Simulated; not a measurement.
# Te2Pb (model cell, started as rutile): following an unstable mode, part 2 of 3

Aim: this structure of Te2Pb (model cell, started as rutile) is to be tested for unstable modes, and one is followed downhill.

DFT PBEsol, scalar-relativistic, plane waves, PAW.

So far. Step 4 (The mode frozen in, largest atomic shift 0.6 Å): The run ends at a pressure of -1.72 GPa, with forces up to 0.71 eV/Å. Step 5 (Energy along the mode, all amplitudes (two of the runs …): The lowest of the steps tried is the last one, at 0.6 Å, 110 meV/atom below the parent; the bottom of the well need not coincide with a step.

The structure was built from a prototype and need not be the compound's stable phase.

## Step 6: Relaxation from the frozen mode

Starting from the lowest point found, all atoms and the cell are let go, so that strain and other modes of the same symmetry can join in.

Contents of input.yaml:

```yaml
crystal:
  lattice:
    - [6.2837440113, 0.0, 0.0]
    - [0.0, 6.2837440113, 0.0]
    - [0.0, 0.0, 5.7309201388]
  atoms:
    - { symbol: Pb, position: [0.0, 0.0, 0.0] }
    - { symbol: Pb, position: [0.5, 0.5, 0.5] }
    - { symbol: Te, position: [0.4066364716, 0.2716010316, 0.0] }
    - { symbol: Te, position: [0.5933635284, 0.7283989684, 0.0] }
    - { symbol: Te, position: [0.9066364716, 0.2283989684, 0.5] }
    - { symbol: Te, position: [0.0933635284, 0.7716010316, 0.5] }
kpoints:
  mp_grid: { grid: [6, 6, 8] }
hamiltonian:
  xc: pbesol
scf:
  occupations: { method: methfessel_paxton, width: 0.2 }
output:
  forces: true
  stress: true
  eigenvalues: true
relax:
  adjacent_minimum: "off"
  f_tol: 0.002
  max_steps: 120
  cell: { stress_tol: 0.03 }
```

Command:

```console
dft run input.yaml --threads 8 --pin off --max-ram 14336MiB --backend cpu --events-out ev --progress --plain --runs-dir out
```

Numbers of over 12 decimals in the logs are rounded to 6 here.

What it wrote:

```text
[...]
Crystal: 6 atoms, lattice volume = 226.288 Å³
Basis set: ecut = 420 eV, 4431 PW (Γ), exchange–correlation on 90×90×80 points (8 copies of the dense FFT grid, shifted against one another)
Bands: 56, of which v1, the nominal top of the filled ones, is band 46 counted from 1 (45 counted from 0)
Symmetry: 8 space group operations
[...]
k-points: 80 of 288
[...]
SCF iter   1: F=—  HF=-51115.577695 eV  |F-HF|=—  |Δ(HF+E_count)|=         —  Δρ=2.04e-3  dr2=1.00e-2  ethr=1.77e-3  ⟨swp⟩=8.3  Hψ=18386  notcnv=0
[...]
SCF iter   6: F=-51115.570581 eV  HF=-51115.570581 eV  |F-HF|=3.55e-9  |Δ(HF+E_count)|=   1.27e-7  S|Δr|=    0.00e0  Δρ=3.27e-6  dr2=1.75e-8  ethr=1.09e-10  ⟨swp⟩=11.0  Hψ=21487  notcnv=0
SCF 1 converged in 6 iterations: F = -51115.570581 eV  dr2 = 1.75e-8
[...]
relax step   1: F+E_penalty+E_count = -51115.57058053 eV  Δ(F+E_penalty+E_count) = +0.000e0 eV  max|allowed force component| = 7.005e-1 eV/Å  Δτ_max = 0.0000 Å  P = -1.723 GPa  Ω = 226.288 Å³  (6 SCF iters, dr2 threshold 1.00e-7 eV, accepted)
Crystal: 6 atoms, lattice volume = 215.001 Å³
Basis set: ecut = 420 eV, 4217 PW (Γ), exchange–correlation on 90×90×80 points (8 copies of the dense FFT grid, shifted against one another)
[...]
iter 1 solved again at ethr=4.69e-5 eV; its pass at ethr=3.10e-3 eV (dr2=4.31e-2 eV) is discarded
[...]
SCF iter   7: F=-51116.234102 eV  HF=-51116.234102 eV  |F-HF|=6.75e-8  |Δ(HF+E_count)|=   9.78e-7  S|Δr|=    0.00e0  Δρ=3.78e-6  dr2=3.89e-8  ethr=6.52e-10  ⟨swp⟩=8.2  Hψ=19528  notcnv=0
SCF 2 converged in 7 iterations: F = -51116.234102 eV  dr2 = 3.89e-8
relax step   2: F+E_penalty+E_count = -51116.23410238 eV  Δ(F+E_penalty+E_count) = -6.635e-1 eV  max|allowed force component| = 3.079e-1 eV/Å  Δτ_max = 0.1905 Å  P = +0.139 GPa  Ω = 215.001 Å³  energy of the carried Pulay correction = +1.520e-3 eV  (7 SCF iters, dr2 threshold 6.00e-7 eV, accepted)
Crystal: 6 atoms, lattice volume = 210.561 Å³
Basis set: ecut = 420 eV, 4145 PW (Γ), exchange–correlation on 90×90×80 points (8 copies of the dense FFT grid, shifted against one another)
[...]
SCF iter   6: F=-51116.234726 eV  HF=-51116.234726 eV  |F-HF|=1.41e-7  |Δ(HF+E_count)|=   1.97e-6  S|Δr|=    0.00e0  Δρ=1.37e-5  dr2=2.25e-7  ethr=6.52e-10  ⟨swp⟩=7.0  Hψ=23289  notcnv=0
SCF 3 converged in 6 iterations: F = -51116.234726 eV  dr2 = 2.25e-7
[...]
relax step   3: F+E_penalty+E_count = -51116.23472574 eV  Δ(F+E_penalty+E_count) = -6.234e-4 eV  max|allowed force component| = 4.148e-1 eV/Å  Δτ_max = 0.1932 Å  P = +1.822 GPa  Ω = 210.561 Å³  energy of the carried Pulay correction = +2.155e-3 eV  (6 SCF iters, dr2 threshold 6.00e-7 eV, rejected (line search))
[... from here on, the SCF cycles and remarks between the steps are left out ...]
relax step   4: F+E_penalty+E_count = -51116.38669133 eV  Δ(F+E_penalty+E_count) = -1.526e-1 eV  max|allowed force component| = 2.765e-1 eV/Å  Δτ_max = 0.0790 Å  P = +0.143 GPa  Ω = 215.452 Å³  energy of the carried Pulay correction = +1.457e-3 eV  (12 SCF iters, accepted)
relax step   5: F+E_penalty+E_count = -51116.48911567 eV  Δ(F+E_penalty+E_count) = -1.024e-1 eV  max|allowed force component| = 9.705e-2 eV/Å  Δτ_max = 0.0967 Å  P = +0.726 GPa  Ω = 215.584 Å³  energy of the carried Pulay correction = +1.438e-3 eV  (6 SCF iters, dr2 threshold 6.00e-7 eV, accepted)
relax step   6: F+E_penalty+E_count = -51116.51935922 eV  Δ(F+E_penalty+E_count) = -3.024e-2 eV  max|allowed force component| = 1.793e-1 eV/Å  Δτ_max = 0.0826 Å  P = +0.456 GPa  Ω = 218.977 Å³  energy of the carried Pulay correction = +9.697e-4 eV  (7 SCF iters, dr2 threshold 6.00e-7 eV, accepted)
relax step   7: F+E_penalty+E_count = -51116.51781992 eV  Δ(F+E_penalty+E_count) = +1.539e-3 eV  max|allowed force component| = 2.068e-1 eV/Å  Δτ_max = 0.0482 Å  P = -0.231 GPa  Ω = 220.718 Å³  energy of the carried Pulay correction = +7.339e-4 eV  (6 SCF iters, dr2 threshold 6.00e-7 eV, rejected (line search))
relax step   8: F+E_penalty+E_count = -51116.53400971 eV  Δ(F+E_penalty+E_count) = -1.465e-2 eV  max|allowed force component| = 2.171e-2 eV/Å  Δτ_max = 0.0236 Å  P = +0.125 GPa  Ω = 220.213 Å³  energy of the carried Pulay correction = +8.020e-4 eV  (10 SCF iters, accepted)
relax step   9: F+E_penalty+E_count = -51116.53554434 eV  Δ(F+E_penalty+E_count) = -1.535e-3 eV  max|allowed force component| = 2.850e-2 eV/Å  Δτ_max = 0.0131 Å  P = -0.380 GPa  Ω = 223.928 Å³  energy of the carried Pulay correction = +3.073e-4 eV  (5 SCF iters, dr2 threshold 3.06e-7 eV, accepted)
relax step  10: F+E_penalty+E_count = -51116.53988702 eV  Δ(F+E_penalty+E_count) = -4.343e-3 eV  max|allowed force component| = 1.418e-2 eV/Å  Δτ_max = 0.0118 Å  P = +0.016 GPa  Ω = 221.628 Å³  energy of the carried Pulay correction = +6.119e-4 eV  (4 SCF iters, dr2 threshold 6.00e-7 eV, accepted)
relax step  11: F+E_penalty+E_count = -51116.54006305 eV  Δ(F+E_penalty+E_count) = -1.760e-4 eV  max|allowed force component| = 3.060e-3 eV/Å  Δτ_max = 0.0021 Å  P = +0.005 GPa  Ω = 221.753 Å³  energy of the carried Pulay correction = +5.952e-4 eV  (4 SCF iters, dr2 threshold 2.46e-8 eV, accepted)
relax step  12: F+E_penalty+E_count = -51116.54006752 eV  Δ(F+E_penalty+E_count) = -4.468e-6 eV  max|allowed force component| = 2.116e-3 eV/Å  Δτ_max = 0.0010 Å  P = +0.001 GPa  Ω = 221.818 Å³  energy of the carried Pulay correction = +5.865e-4 eV  (5 SCF iters, dr2 threshold 5.85e-10 eV, accepted)
relax step  13: F+E_penalty+E_count = -51116.54006448 eV  Δ(F+E_penalty+E_count) = +3.038e-6 eV  max|allowed force component| = 8.521e-5 eV/Å  Δτ_max = 0.0009 Å  P = -0.000 GPa  Ω = 221.883 Å³  energy of the carried Pulay correction = +5.779e-4 eV  (5 SCF iters, dr2 threshold 2.80e-10 eV, accepted)
Basis set: ecut = 420 eV, 4355 PW (Γ), exchange–correlation on 96×80×80 points (8 copies of the dense FFT grid, shifted against one another)
[...]
SCF iter   7: F=-51116.539610 eV  HF=-51116.539610 eV  |F-HF|=1.46e-11  |Δ(HF+E_count)|=  7.28e-11  S|Δr|=    0.00e0  Δρ=2.20e-8  dr2=1.72e-12  ethr=1.00e-12  ⟨swp⟩=8.0  Hψ=21318  notcnv=0
SCF 14 converged in 7 iterations: F = -51116.539610 eV  dr2 = 1.72e-12
relax step  14: F+E_penalty+E_count = -51116.53961021 eV  Δ(F+E_penalty+E_count) = +4.543e-4 eV  max|allowed force component| = 1.524e-4 eV/Å  Δτ_max = 0.0000 Å  P = -0.003 GPa  Ω = 221.883 Å³  stress off target by 6.86e-3 GPa  SCF on the basis re-selected at this cell (its energy is not comparable with the rows above)  (7 SCF iters)
basis re-selected at this cell: Δ(F+E_penalty+E_count) = +4.543e-4 eV, ΔP = -0.003 GPa vs the last step (what re-selecting the basis moved, of the pressure what is left beyond the Pulay correction that the steps carried, after the strain that the cell walked since its last selection, with what the two solves' SCF thresholds leave and, on support functions, any second-order correction that the steps lacked; it is no measure of the basis error at this ecutwfc). The dense FFT grid was sized anew with the basis: this SCF ran on 48×40×40 points, the steps before it on 45×45×40, so part of this shift can come from that change (see relax.cell in the input reference). [rest of the remark cut]
SCF converged after 7 iterations
[...]
Free energy (F): -51116.539610 eV
[...]
Internal energy: -51116.549813 eV  (E = F + TS)
E sigma→0 (E₀):  -51116.542161 eV
Entropy (-TS):   0.010203 eV (1.700 meV/atom)
Fermi energy:    7.900390 eV
[...]
--- Forces (eV/Å), atoms counted from 1 ---
  atom   1  Pb    -0.00000000    -0.00000000     0.00000000
  atom   2  Pb     0.00000000     0.00000000     0.00000000
  atom   3  Te    -0.00015240    -0.00001180     0.00000000
  atom   4  Te     0.00015240     0.00001180    -0.00000000
  atom   5  Te    -0.00015240     0.00001180    -0.00000000
  atom   6  Te     0.00015240    -0.00001180     0.00000000
  max |Σ_I F_I| component: 2.60e-18 eV/Å
--- Stress (GPa, compression-positive) ---
        0.002057      -0.000000       0.000000
       -0.000000      -0.006861       0.000000
        0.000000       0.000000      -0.005311
  P = ⅓ Tr σ = -0.0034 GPa (-0.034 kbar)
--- Band table (eV; the first three rows and the last of 80) ---
  k-point 0: bands = [... 42 lower, 6.4131, 6.6657, 7.2116, 7.4063, 8.2086, 8.4055, 8.9632, 9.3063, ... 6 higher]
  k-point 1: bands = [... 42 lower, 6.3271, 6.4635, 6.9035, 7.3396, 8.2506, 8.9140, 9.2509, 9.3586, ... 6 higher]
  k-point 2: bands = [... 42 lower, 5.8327, 6.3596, 6.5948, 7.1534, 8.3947, 9.3379, 9.7992, 9.9044, ... 6 higher]
  k-point 79: bands = [... 42 lower, 6.4807, 6.4807, 7.5298, 7.5298, 7.9289, 7.9289, 9.3763, 9.3763, ... 6 higher]
--- Relaxed structure (13 steps of the walk, 11 accepted, 1 SCFs on fresh bases) ---
  F+E_penalty+E_count = -51116.53961021 eV   max|allowed force component| = 1.524e-4 eV/Å   (the final SCF, on the basis selected at the relaxed cell)
  cell:  # Å, volume = 221.8827 Å³
    - [6.803907, 0, 0]
    - [0, 5.854661, 0]
    - [0, 0, 5.570105]
  atoms:
    - { symbol: Pb, position: [8.195687650618828e-19, 5.435034968305122e-19, 0] }
    - { symbol: Pb, position: [0.5, 0.5, 0.5] }
    - { symbol: Te, position: [0.433220, 0.227676, 0] }
    - { symbol: Te, position: [0.566780, 0.772324, 0] }
    - { symbol: Te, position: [0.933220, 0.272324, 0.5] }
    - { symbol: Te, position: [0.066780, 0.727676, 0.5] }
```

The job ended after 2 min (8 threads of Arm Neoverse V2, shared host; peak memory 1.4 GiB).

Relaxation path:

| step | energy less that of the first step (eV) | largest force component (eV/Å) | pressure (GPa) | volume (Å³) |
| --- | --- | --- | --- | --- |
| 1 | 0.0000 | 0.7005 | -1.72 | 226.29 |
| 2 | -0.6635 | 0.3079 | 0.14 | 215.00 |
| 3 | -0.6641 | 0.4148 | 1.82 | 210.56 |
| 4 | -0.8161 | 0.2765 | 0.14 | 215.45 |
| 5 | -0.9185 | 0.0970 | 0.73 | 215.58 |
| 6 | -0.9488 | 0.1793 | 0.46 | 218.98 |
| 7 | -0.9472 | 0.2068 | -0.23 | 220.72 |
| 8 | -0.9634 | 0.0217 | 0.12 | 220.21 |
| 9 | -0.9650 | 0.0285 | -0.38 | 223.93 |
| 10 | -0.9693 | 0.0142 | 0.02 | 221.63 |
| 11 | -0.9695 | 0.0031 | 0.01 | 221.75 |
| 12 | -0.9695 | 0.0021 | 0.00 | 221.82 |
| 13 | -0.9695 | 0.0001 | 0.00 | 221.88 |
| 14* | -0.9690 | 0.0002 | 0.00 | 221.88 |

Relaxation steps marked * repeat the geometry before them on a plane-wave basis chosen anew for their cell, so energy and pressure can jump there. Relaxation steps 3, 7 were tried and not accepted.

The run keeps the 8 symmetry operations that it works with, so distortions that break them were not tested.

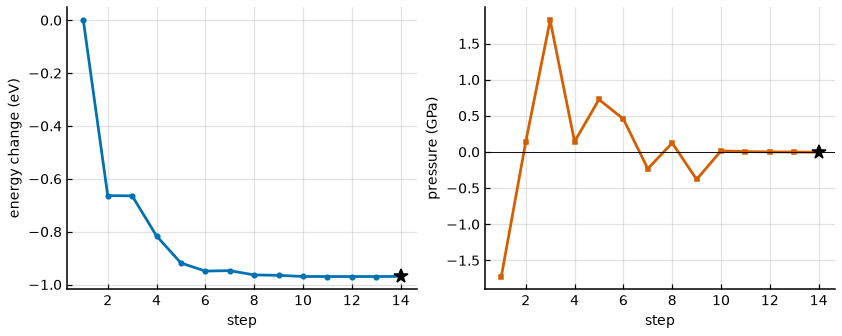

Energy and pressure along the relaxation. Stars mark steps on a basis chosen anew.

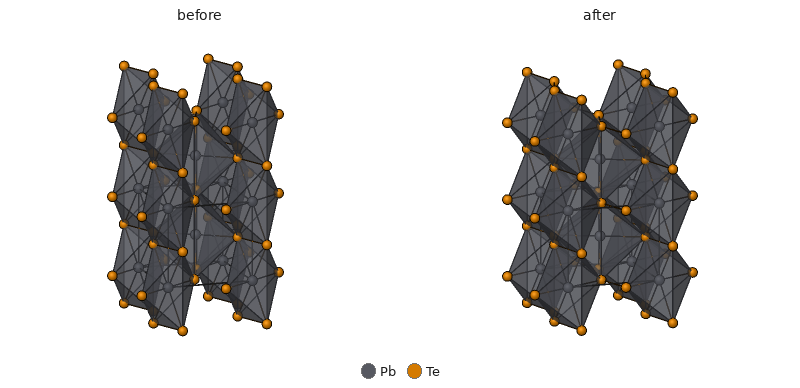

The structure before and after the relaxation, drawn at the same scale.

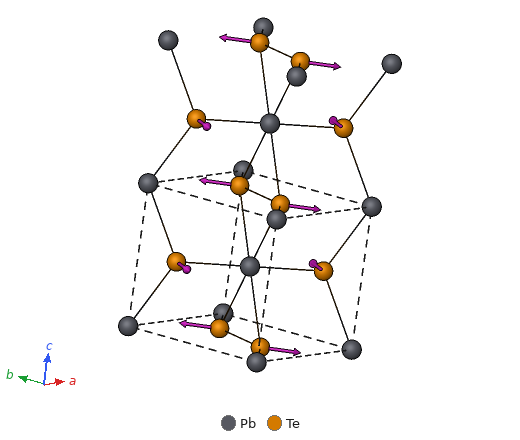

Displacements in the relaxation, exaggerated, measured against the changing cell; the longest in the cell stands for 0.31 Å. 1×1×2 cells are drawn. Some periodic images of atoms are drawn too.

| conventional cell, symmetrised | before | after | change |
| --- | --- | --- | --- |
| a (Å) | 6.284 | 5.855 | -6.8 % |
| b (Å) | 6.284 | 6.804 | +8.3 % |
| c (Å) | 5.731 | 5.570 | -2.8 % |
| volume (Å³/atom) | 37.71 | 36.98 | -1.9 % |

The atoms that moved most (Å, as changes of fractional coordinates times the final cell):

| atom | dx | dy | dz | length |
| --- | --- | --- | --- | --- |
| Te6 | -0.181 | -0.257 | 0.000 | 0.314 |
| Te5 | 0.181 | 0.257 | 0.000 | 0.314 |
| Te3 | 0.181 | -0.257 | 0.000 | 0.314 |
| Te4 | -0.181 | 0.257 | 0.000 | 0.314 |

The relaxed structure:

```xyz
6
Lattice="6.8039 0.0000 0.0000 0.0000 5.8547 0.0000 0.0000 0.0000 5.5701" Properties=species:S:1:pos:R:3 pbc="T T T"
Pb    0.0000    0.0000    0.0000
Pb    3.4020    2.9273    2.7851
Te    2.9476    1.3330    0.0000
Te    3.8563    4.5217    0.0000
Te    6.3495    1.5944    2.7851
Te    0.4544    4.2603    2.7851
```

This step gave:

| Item | Value |
| --- | --- |
| pressure | -0.003371 GPa |
| volume per atom | 36.98 Å³ |
| gap on the k-mesh | 0.2324 eV |

The distorted start has space group Pnnm; the relaxation ends in Pnnm.

## Step 7: The new phase in its own primitive cell

The relaxed structure is symmetrised, reduced to its primitive cell and relaxed tightly, as its phonons need.

Contents of input.yaml:

```yaml
crystal:
  lattice:
    - [5.8546611188, 0.0, 0.0]
    - [0.0, 6.8039072865, 0.0]
    - [0.0, 0.0, 5.5701047758]
  atoms:
    - { symbol: Pb, position: [0.0, 0.0, 0.0] }
    - { symbol: Pb, position: [0.5, 0.5, 0.5] }
    - { symbol: Te, position: [0.227675821, 0.4332202766, 0.0] }
    - { symbol: Te, position: [0.772324179, 0.5667797234, 0.0] }
    - { symbol: Te, position: [0.272324179, 0.9332202766, 0.5] }
    - { symbol: Te, position: [0.727675821, 0.0667797234, 0.5] }
kpoints:
  mp_grid: { grid: [6, 6, 6] }
hamiltonian:
  xc: pbesol
scf:
  occupations: { method: methfessel_paxton, width: 0.2 }
output:
  forces: true
  stress: true
  eigenvalues: true
relax:
  adjacent_minimum: "off"
  f_tol: 0.001
  max_steps: 60
  cell: { stress_tol: 0.01 }
```

What it wrote:

```text
[...]
Crystal: 6 atoms, lattice volume = 221.883 Å³
Basis set: ecut = 420 eV, 4355 PW (Γ), exchange–correlation on 80×96×80 points (8 copies of the dense FFT grid, shifted against one another)
Bands: 56, of which v1, the nominal top of the filled ones, is band 46 counted from 1 (45 counted from 0)
Symmetry: 8 space group operations
[...]
k-points: 64 of 216
[...]
cell:  # Å, volume = 221.8467 Å³
    - [5.854865, 0.0, 0.0]
    - [0.0, 6.803235, 0.0]
    - [0.0, 0.0, 5.569557]
  atoms:
    - { symbol: Pb, position: [0, 0, 0.0] }
    - { symbol: Pb, position: [0.500000, 0.5, 0.5] }
    - { symbol: Te, position: [0.227735, 0.433157, 0.0] }
    - { symbol: Te, position: [0.772265, 0.566843, 0.0] }
    - { symbol: Te, position: [0.272265, 0.933157, 0.5] }
    - { symbol: Te, position: [0.727735, 0.066843, 0.5] }
[key lines of the parts left out:]
SCF converged after 5 iterations
Free energy (F): -51116.537221 eV
Fermi energy:    7.868031 eV
P = ⅓ Tr σ = -0.0005 GPa (-0.005 kbar)
```

It took 26 s on 8 threads; peak memory 1.2 GiB.

Little changed from the start: no atom moved by 0.005 Å and no cell edge by 0.1 %.

This step gave:

```yaml
pressure: -4.51e-4 GPa
volume_per_atom: 36.97 Å³
gap_on_the_k_mesh: 0.2316 eV
direct_gap_on_mesh: 0.3988 eV
```

The largest force component left is 0.29 meV/Å and the pressure is 0.000 GPa, within the tolerances set. The cell now holds 36.97 Å³/atom.

(Continued in part 3 of 3.)

[Logs are printed without paths, hosts, clocks, repeated set-up lines and the standing remarks that a program may print on its own settings, such as how far it seeks lower states.]

[Hosts, paths, dates, database ids (printed as entryN), source tags and the programs' standing remarks are cut or masked in the printed files.]
